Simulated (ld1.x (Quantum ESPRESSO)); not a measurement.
# A TM potential for strontium, from input to tests

Aim: build the potential from the settings below, then test how well it stands in for the atom: other configurations, scattering, ghost states and the plane-wave cutoff that it needs.

The numbers are computed with ld1.x (Quantum ESPRESSO) 7.5 (PBEsol, scalar-relativistic, spin-unpolarised reference atom).

## 1. Starting point

The settings as typed:

* element: strontium (Sr, Z = 38)
* type: norm-conserving Troullier–Martins (Kleinman–Bylander form)
* frozen core: [Kr]
* valence charge: 2
* reference configuration: 4d0 5s2 5p0
* partial waves: 5s (bound): rc 3.95 bohr; 5p (bound, empty): rc 3.90 bohr; 4d (bound, empty): rc 3.05 bohr
* local potential: the d channel
* core correction: Bessel-smoothed model core inside 1.40 bohr

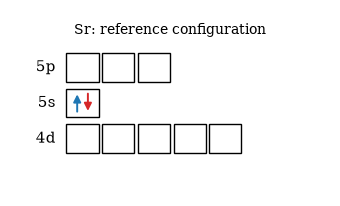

The outer shells as boxes. The arrows follow Hund's rule for the drawing; the calculation itself is spin-unpolarised.

An earlier all-electron run gives the scale for the radii.

All-electron outer shells of the reference configuration (PBEsol, scalar-relativistic, ld1.x):

| shell | level (eV) | outermost node (bohr) | outermost maximum (bohr) |
| --- | --- | --- | --- |
| 4s | -40.87 | 0.59 | 1.19 |
| 4p | -22.81 | 0.61 | 1.33 |
| 5s | -3.54 | 1.65 | 3.67 |
| 4d | -1.29 | 0.65 | 2.12 |
| 5p | -1.27 | 1.96 | 4.83 |

## 2. Generation

Sr.in reads:

```
 &input
   title='Sr', zed=38., rel=1, dft='PBESOL', iswitch=3,
   config='[Kr] 4d0 5s2 5p0',
   nld=3, rlderiv=4.30, eminld=-2.0, emaxld=5.0, deld=0.02
 /
 &inputp
   pseudotype=2, tm=.true., lloc=2,
   nlcc=.true., new_core_ps=.true., rcore=1.40,
   file_pseudopw='Sr.UPF', file_wfcaegen='ae.wfc', file_wfcncgen='nc.wfc', file_beta='beta', file_chi='chi'
 /
3
5S  1  0   2.00   0.00  3.95  3.95  0.0
5P  2  1   0.00   0.00  3.90  3.90  0.0
4D  3  2   0.00   0.00  3.05  3.05  0.0
 &test
   configts(1)='4d0 5s2 5p0'
 /
```

Run with:

```bash
$ ld1.x < Sr.in > Sr.out
```

The output, Sr.out (without the banner and most projector matrices):

```text
     Program LD1 v.7.5
     --------------------------- All-electron run ----------------------------

     Sr
     scalar relativistic calculation

     atomic number is 38.00
     dft =PBESOL   lsd =0 sic =0 latt =0  beta=0.20 tr2=1.0E-14
     Exchange-correlation= PBESOL
                           (   1   4  10   8   0   0   0)
     mesh =1221 r(mesh) = 100.72700 a.u. xmin = -7.00 dx = 0.01250
     1 Ry =  13.60569312 eV, c = 137.03599908

     n l     nl                  e(Ry)          e(Ha)          e(eV)
     1 0     1S 1( 2.00)     -1170.5637      -585.2818    -15926.3302
     2 0     2S 1( 2.00)      -158.5098       -79.2549     -2156.6360
     2 1     2P 1( 6.00)      -140.8774       -70.4387     -1916.7345
     3 0     3S 1( 2.00)       -24.4965       -12.2482      -333.2913
     3 1     3P 1( 6.00)       -18.8081        -9.4041      -255.8975
     4 0     4S 1( 2.00)        -3.0042        -1.5021       -40.8743
     4 1     4P 1( 6.00)        -1.6763        -0.8381       -22.8068
     3 2     3D 1(10.00)        -9.4090        -4.7045      -128.0156
     4 2     4D 1( 0.00)        -0.0946        -0.0473        -1.2873
     5 0     5S 1( 2.00)        -0.2599        -0.1299        -3.5360
     5 1     5P 1( 0.00)        -0.0932        -0.0466        -1.2683

     final scf error:  1.2E-15 reached in  28 iterations

     Etot =   -6355.151999 Ry,   -3177.575999 Ha,  -86466.247847 eV

     Ekin =    6516.559760 Ry,    3258.279880 Ha,   88662.312306 eV
     Encl =  -15309.427259 Ry,   -7654.713629 Ha, -208295.369173 eV
     Eh   =    2643.667896 Ry,    1321.833948 Ha,   35968.934117 eV
     Exc  =    -205.952396 Ry,    -102.976198 Ha,   -2802.125097 eV

     normalization and overlap integrals

     s(1S/1S) =  1.000000  <r> =   0.0392  <r2> =    0.0021  r(max) =   0.0257
     s(2S/2S) =  1.000000  <r> =   0.1726  <r2> =    0.0351  r(max) =   0.1459
     s(2P/2P) =  1.000000  <r> =   0.1504  <r2> =    0.0277  r(max) =   0.1165
     s(3S/3S) =  1.000000  <r> =   0.4925  <r2> =    0.2784  r(max) =   0.4382
     s(3P/3P) =  1.000000  <r> =   0.4988  <r2> =    0.2905  r(max) =   0.4328
     s(4S/4S) =  1.000000  <r> =   1.3568  <r2> =    2.0936  r(max) =   1.1911
     s(4P/4P) =  1.000000  <r> =   1.5677  <r2> =    2.8362  r(max) =   1.3330
     s(3D/3D) =  1.000000  <r> =   0.4984  <r2> =    0.3030  r(max) =   0.3772
     s(4D/4D) =  1.000000  <r> =   3.5091  <r2> =   15.9991  r(max) =   2.1168
     s(5S/5S) =  1.000000  <r> =   4.3154  <r2> =   21.2091  r(max) =   3.6690
     s(5P/5P) =  1.000000  <r> =   5.8619  <r2> =   39.6370  r(max) =   4.8303

     ------------------------ End of All-electron run ------------------------

     --------------------- Generating NC pseudopotential ---------------------

      Generating local pot.: lloc=2, matching radius rcloc =   3.0500

      Computing core charge for nlcc:

       r > 1.40 : true rho core
      Core charge pseudized with two Bessel functions
      Integrated core pseudo-charge :  10.97

      Wfc   5S  rcut= 3.906  Using Troullier-Martins method

      Wfc   5P  rcut= 3.906  Using Troullier-Martins method

     ------------------- End of pseudopotential generation -------------------

     [... the all-electron block is printed once more ...]


     Computing logarithmic derivative in   4.28956
     Computing logarithmic derivative in   4.28956
     Computing the partial wave expansion
     R is outside the sphere for l=    0 j= 0.00
     R is outside the sphere for l=    1 j= 0.00
       no projector for channel:   2

     ---------------------- Testing the pseudopotential ----------------------

     Sr
     scalar relativistic calculation

     atomic number is 38.00   valence charge is  2.00
     dft =PBESOL   lsd =0 sic =0 latt =0  beta=0.20 tr2=1.0E-14
     mesh =1221 r(mesh) = 100.72700 xmin = -7.00 dx = 0.01250

     n l     nl             e AE (Ry)        e PS (Ry)    De AE-PS (Ry)
     3 2     4D   1( 0.00)       -0.09461       -0.09461       -0.00000
     1 0     5S   1( 2.00)       -0.25989       -0.25989        0.00000
     2 1     5P   1( 0.00)       -0.09321       -0.09321       -0.00000

     eps = 8.7E-17  iter =  4

     Etot =   -6355.151999 Ry,   -3177.575999 Ha,  -86466.247847 eV
     Etotps =   -14.069461 Ry,      -7.034731 Ha,    -191.424771 eV

     Ekin =       0.281836 Ry,       0.140918 Ha,       3.834574 eV
     Encl =      -2.173925 Ry,      -1.086963 Ha,     -29.577760 eV
     Ehrt =       0.834310 Ry,       0.417155 Ha,      11.351366 eV
     Ecxc =     -13.453319 Ry,      -6.726660 Ha,    -183.041736 eV
     (Ecc =     -12.829317 Ry,      -6.414659 Ha,    -174.551753 eV)
     Epseu=       0.441638 Ry,       0.220819 Ha,       6.008785 eV

     ---------------------- End of pseudopotential test ----------------------
```

Wall time 1.3 s (1 thread of Neoverse-V2, shared host). (Generation and the later configuration tests together.)

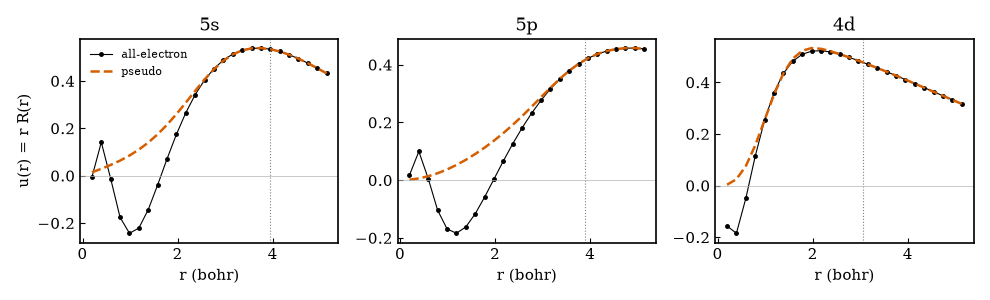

Bound waves of the atom and their pseudo partners (5s, 5p, 4d), with the matching radii dotted. The curves join 26 sampled radii, too few to resolve the innermost nodes.

## 3. Configuration tests

Sr.test.in reads:

```
 &input
   title='Sr', zed=38., rel=1, dft='PBESOL', iswitch=2,
   config='[Kr] 4d0 5s2 5p0'
 /
 &test
   file_pseudo='Sr.UPF', nconf=8,
   configts(1)='4d0 5s2 5p0',
   configts(2)='4d0 5s1 5p0',
   configts(3)='4d0 5s1.5 5p0',
   configts(4)='4d0 5s1 5p1',
   configts(5)='4d0 5s0 5p2',
   configts(6)='4d0 5s0 5p1',
   configts(7)='4d1 5s0 5p0',
   configts(8)='4d0.5 5s1.5 5p0'
 /
```

Run with:

```bash
$ ld1.x < Sr.test.in > Sr.test.out
```

Sr.test.out, the pseudopotential blocks, each with the warnings that came before it:

```text
     ---------------------- Testing the pseudopotential ----------------------

     Sr
     scalar relativistic calculation

     atomic number is 38.00   valence charge is  2.00
     dft =PBESOL   lsd =0 sic =0 latt =0  beta=0.20 tr2=1.0E-14
     mesh =1221 r(mesh) = 100.72700 xmin = -7.00 dx = 0.01250

     n l     nl             e AE (Ry)        e PS (Ry)    De AE-PS (Ry)
     3 2     4D   1( 0.00)       -0.09461       -0.09461       -0.00000
     1 0     5S   1( 2.00)       -0.25989       -0.25989        0.00000
     2 1     5P   1( 0.00)       -0.09321       -0.09321       -0.00000

     eps = 2.3E-16  iter =  4

     Etot =   -6355.151999 Ry,   -3177.575999 Ha,  -86466.247847 eV
     Etotps =   -14.069461 Ry,      -7.034731 Ha,    -191.424770 eV

     Ekin =       0.281836 Ry,       0.140918 Ha,       3.834574 eV
     Encl =      -2.173925 Ry,      -1.086963 Ha,     -29.577760 eV
     Ehrt =       0.834310 Ry,       0.417155 Ha,      11.351366 eV
     Ecxc =     -13.453319 Ry,      -6.726660 Ha,    -183.041736 eV
     (Ecc =     -12.829317 Ry,      -6.414659 Ha,    -174.551753 eV)
     Epseu=       0.441638 Ry,       0.220819 Ha,       6.008785 eV

     ---------------------- End of pseudopotential test ----------------------

     Warning: n=2, l=1 expected 0 nodes, found 1
     ---------------------- Testing the pseudopotential ----------------------

     Sr
     [...]
     n l     nl             e AE (Ry)        e PS (Ry)    De AE-PS (Ry)
     3 2     4D   1( 0.00)       -0.49912       -0.50251        0.00339
     1 0     5S   1( 1.00)       -0.61304       -0.61479        0.00174
     2 1     5P   1( 0.00)       -0.39695       -0.39695        0.00000

     eps = 7.4E-16  iter =  9

     Etot =   -6354.718679 Ry,   -3177.359339 Ha,  -86460.352225 eV
     Etotps =   -13.635530 Ry,      -6.817765 Ha,    -185.520834 eV
     dEtot_ae =       0.433320 Ry
     dEtot_ps =       0.433931 Ry,   Delta E=      -0.000611 Ry

     [...]
     ---------------------- End of pseudopotential test ----------------------

     ---------------------- Testing the pseudopotential ----------------------

     Sr
     [...]
     n l     nl             e AE (Ry)        e PS (Ry)    De AE-PS (Ry)
     3 2     4D   1( 0.00)       -0.28677       -0.28779        0.00102
     1 0     5S   1( 1.50)       -0.43179       -0.43223        0.00044
     2 1     5P   1( 0.00)       -0.23991       -0.23991        0.00000

     eps = 7.9E-15  iter =  8

     Etot =   -6354.979599 Ry,   -3177.489799 Ha,  -86463.902224 eV
     Etotps =   -13.896960 Ry,      -6.948480 Ha,    -189.077778 eV
     dEtot_ae =       0.172400 Ry
     dEtot_ps =       0.172501 Ry,   Delta E=      -0.000101 Ry

     [...]
     ---------------------- End of pseudopotential test ----------------------

     BEWARE! Errors in PS-KS equations
     Warning: n=1, l=0 expected 0 nodes, found 1
     ---------------------- Testing the pseudopotential ----------------------

     Sr
     [...]
     n l     nl             e AE (Ry)        e PS (Ry)    De AE-PS (Ry)
     3 2     4D   1( 0.00)       -0.15974       -0.15097       -0.00877  !
     1 0     5S   1( 1.00)       -0.30729       -0.61479        0.30750  !
     2 1     5P   1( 1.00)       -0.13380       -0.13380        0.00000

     eps = 7.3E-16  iter = 20

     Etot =   -6354.981917 Ry,   -3177.490958 Ha,  -86463.933763 eV
     Etotps =   -13.769334 Ry,      -6.884667 Ha,    -187.341328 eV
     dEtot_ae =       0.170082 Ry
     dEtot_ps =       0.300127 Ry,   Delta E=      -0.130045 Ry

     [...]
     ---------------------- End of pseudopotential test ----------------------

     BEWARE! Errors in PS-KS equations
     ---------------------- Testing the pseudopotential ----------------------

     Sr
     [...]
     n l     nl             e AE (Ry)        e PS (Ry)    De AE-PS (Ry)
     3 2     4D   1( 0.00)       -0.21919       -0.21635       -0.00284
     1 0     5S   1( 0.00)       -0.34642       -0.34642        0.00000
     2 1     5P   1( 2.00)       -0.16584       -0.16584        0.00000

     eps = 1.3E-30  iter =  3

     Etot =   -6354.804952 Ry,   -3177.402476 Ha,  -86461.526038 eV
     Etotps =   -13.160989 Ry,      -6.580494 Ha,    -179.064375 eV
     dEtot_ae =       0.347047 Ry
     dEtot_ps =       0.908472 Ry,   Delta E=      -0.561426 Ry

     [...]
     ---------------------- End of pseudopotential test ----------------------

     BEWARE! Errors in PS-KS equations
     ---------------------- Testing the pseudopotential ----------------------

     Sr
     [...]
     n l     nl             e AE (Ry)        e PS (Ry)    De AE-PS (Ry)
     3 2     4D   1( 0.00)       -0.56248       -0.73123        0.16874  !
     1 0     5S   1( 0.00)       -0.65671       -0.65671        0.00000
     2 1     5P   1( 1.00)       -0.44268       -0.44268        0.00000

     eps = 2.2E-30  iter =  3

     Etot =   -6354.503787 Ry,   -3177.251893 Ha,  -86457.428472 eV
     Etotps =   -13.271996 Ry,      -6.635998 Ha,    -180.574700 eV
     dEtot_ae =       0.648212 Ry
     dEtot_ps =       0.797465 Ry,   Delta E=      -0.149253 Ry

     [...]
     ---------------------- End of pseudopotential test ----------------------

     ---------------------- Testing the pseudopotential ----------------------

     Sr
     [...]
     n l     nl             e AE (Ry)        e PS (Ry)    De AE-PS (Ry)
     3 2     4D   1( 1.00)       -0.40395       -0.39848       -0.00547  !
     1 0     5S   1( 0.00)       -0.54361       -0.54577        0.00215
     2 1     5P   1( 0.00)       -0.34352       -0.34352        0.00000

     eps = 4.4E-16  iter =  7

     Etot =   -6354.591176 Ry,   -3177.295588 Ha,  -86458.617461 eV
     Etotps =   -13.504121 Ry,      -6.752060 Ha,    -183.732926 eV
     dEtot_ae =       0.560823 Ry
     dEtot_ps =       0.565340 Ry,   Delta E=      -0.004517 Ry

     [...]
     ---------------------- End of pseudopotential test ----------------------

     ---------------------- Testing the pseudopotential ----------------------

     Sr
     [...]
     n l     nl             e AE (Ry)        e PS (Ry)    De AE-PS (Ry)
     3 2     4D   1( 0.50)       -0.07614       -0.07409       -0.00205
     1 0     5S   1( 1.50)       -0.24823       -0.24871        0.00048
     2 1     5P   1( 0.00)       -0.08884       -0.08935        0.00051

     eps = 5.4E-15  iter =  7

     Etot =   -6355.067555 Ry,   -3177.533778 Ha,  -86465.098933 eV
     Etotps =   -13.984237 Ry,      -6.992118 Ha,    -190.265231 eV
     dEtot_ae =       0.084444 Ry
     dEtot_ps =       0.085225 Ry,   Delta E=      -0.000781 Ry

     [...]
     ---------------------- End of pseudopotential test ----------------------
```

3 tests gave no usable energy difference (4d0 5s1 5p1; 4d0 5s0 5p2; 4d0 5s0 5p1).

Energies count from the reference configuration 4d0 5s2 5p0; the error is all-electron less pseudo. A star marks tests that logged a warning.

| valence configuration | charge | ΔE all-electron (eV) | error AE − PS (meV) |
| --- | --- | --- | --- |
| 4d0 5s1 5p0 * | +1 | 5.896 | -8.3 |
| 4d0 5s1.5 5p0 | +0.5 | 2.346 | -1.4 |
| 4d1 5s0 5p0 | +1 | 7.630 | -61 |
| 4d0.5 5s1.5 5p0 | 0 | 1.149 | -11 |

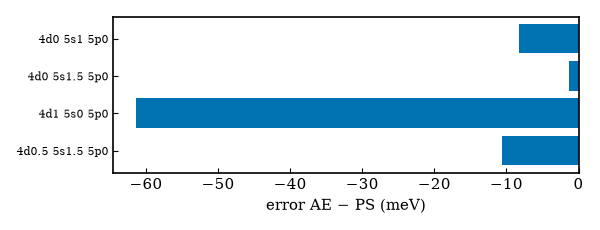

Error of the potential in each test configuration.

## 4. Does it scatter like the atom?

Taken from the files of the generation run. The phase is arctan(r·u′/u) with u = r·R, unwrapped, with energies in Ry. A pole is an energy at which the radial function vanishes at the test radius. The pseudo phase is shifted by a multiple of π to meet the all-electron one at the reference energy. Levels narrower than the energy grid can be missing from the poles. The last column is the largest difference on the grid between −1 and +1 Ry.

```tsv
channel	radius (bohr)	reference (Ry)	poles AE	poles PS	window around the reference with phases within 0.05 rad (Ry)	largest difference near zero (rad)
s	4.29	-0.26	0.38, 3.48	-1.79, 0.36, 2.65	-1.8 to 1.1	0.024
p	4.29	-0.09	-1.66, 0.94, 4.19	-0.19, 1.00, 3.88	-0.2 to 2.2	3.131
d	4.29	-0.09	0.10, 2.11	0.11, 2.20	below 0.7	0.135
```

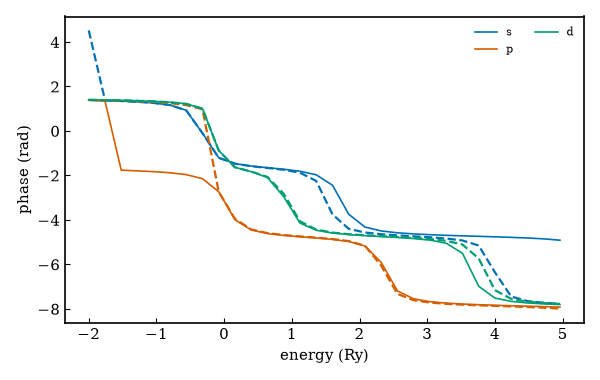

Phases by channel: all-electron solid, pseudo dashed.

## 5. Cutoff and ghost test in a Bessel basis

A separate test, outside the generator: the pseudo-atom's Hamiltonian at the reference potential is diagonalised in spherical Bessel functions j_l(qr) that vanish at 20 bohr, with q² up to the cutoff.

All-electron valence levels (Ry): 5s -0.2599, 5p -0.0932, 4d -0.0946. The lowest levels of each channel (Ry) by cutoff; the last column sums, over occupied levels, occupation times the distance from the level at 400 Ry. A positive value at high cutoff is not a bound level.

```tsv
cutoff (Ry)	s #1	s #2	p #1	p #2	d #1	f #1	Σ f·Δε (mRy)
6	-1.1816	-0.2589	-0.0931	0.0448	-0.0288	0.0926	1.9
8	-1.6157	-0.2598	-0.0931	0.0238	-0.0588	0.0926	0.2
10	-1.7304	-0.2599	-0.0933	-0.0860	-0.0761	0.0926	0.1
12	-1.7723	-0.2599	-0.1434	-0.0931	-0.0871	0.0926	0.1
400	-1.7865	-0.2599	-0.1840	-0.0932	-0.0946	0.0926	0.0
```

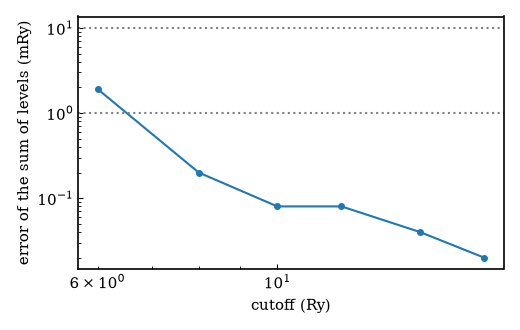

Occupation-weighted error of the valence levels against the cutoff; the dotted lines mark 10 and 1 mRy.

The sum stays within 10 mRy from 6 Ry or less and within 1 mRy from 8 Ry. The sum leaves out empty levels, which can need more. Ghost test: ghost states, bound below the all-electron valence or empty levels of the same l: s at -24.3 eV, p at -2.50 eV.

## 6. Outcome

| quantity | value |
| --- | --- |
| cutoffs for 10 and 1 mRy, occupied levels | 6 Ry or less and 8 Ry |
| bound ghosts | s at -24.31 eV, p at -2.50 eV |
| largest test error (AE − PS) | -61 meV, for 4d1 5s0 5p0 (3 tests unsolved) |
| largest phase difference near zero energy, channels read | 3.131 rad |

**Reading.** A bound ghost (s, p) makes it unfit for use: electrons can fall into a state that the atom doesn't have. By total energies transferability is fair where solved: the largest error is 61 meV on 7.6 eV, for 4d1 5s0 5p0. Of the tests 3 gave no usable energy difference, which is a warning in itself. The potential is soft on the atom at that tolerance: the looser tolerance needs 6 Ry or less. That counts occupied waves only; other projectors can need more. Of the channels read, p scatters worst near zero energy, by up to 3.13 rad. A step near π is an extra or missing state, not a misfit of shape. The pseudo curves have poles with no partner nearby in the atom's: s at -1.79 Ry, p at -0.19 Ry. All of this concerns the isolated atom, not yet a solid.
